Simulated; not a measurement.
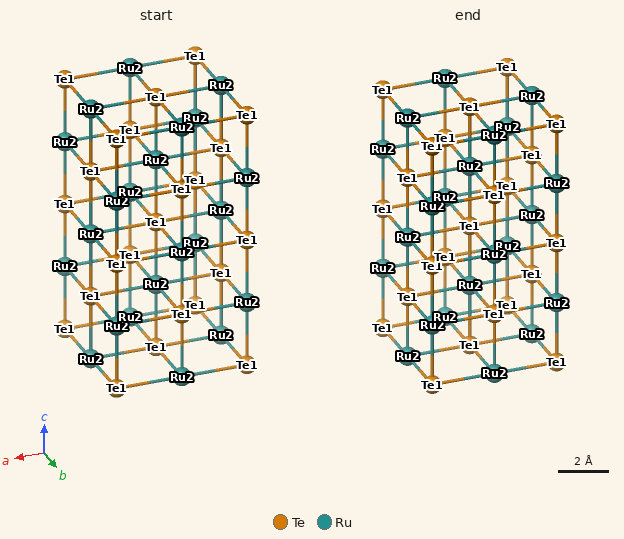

The structure of a crystal of TeRu (built on the rock salt_225 type) (coarse preliminary run) before (left) and after (right) a relaxation, at one scale.

Style: ball-and-stick. Shown: the conventional cell (4 times the calculation's cell), repeated 1 × 1 × 2 with one cell outlined, from a free direction. Lengths and directions refer to the drawn axes.

Case: rock salt type (Fm-3m, No. 225).

Computed with DFT PBE, scalar-relativistic, plane waves, PAW. Set-up: plane-wave cutoff 420 eV; k-point mesh 6 × 6 × 6; occupations gaussian; smearing width 0.1 eV; no spin polarisation; cell and atoms relaxed; force threshold 0.04 eV/Å; at most 70 steps.

What changed between the two?

No atom moves by more than 0.005 Å relative to the cell. The volume changes by −13.1 %, with a = b = c 5.711 → 5.449 Å (−4.6 %). Some distances before and after: Te1–Ru2 2.856 → 2.725 Å. The space group stays Fm-3m (No. 225). After 2 accepted moves (3 points after the start) the energy has fallen by 139 meV per atom. All forces vanish by symmetry, so only the cell relaxes. Pressure: −12.44 GPa at the start and −0.27 GPa at the end. At 1 point the geometry stayed and the basis and grid were re-selected for the new cell (energy shift of 1.0 meV per atom at most each time). Cost: 4.4 s on 1 thread of Intel(R) Xeon(R) Platinum 8488C (Sapphire Rapids), with other jobs on the host, peak memory 0.36 GiB.
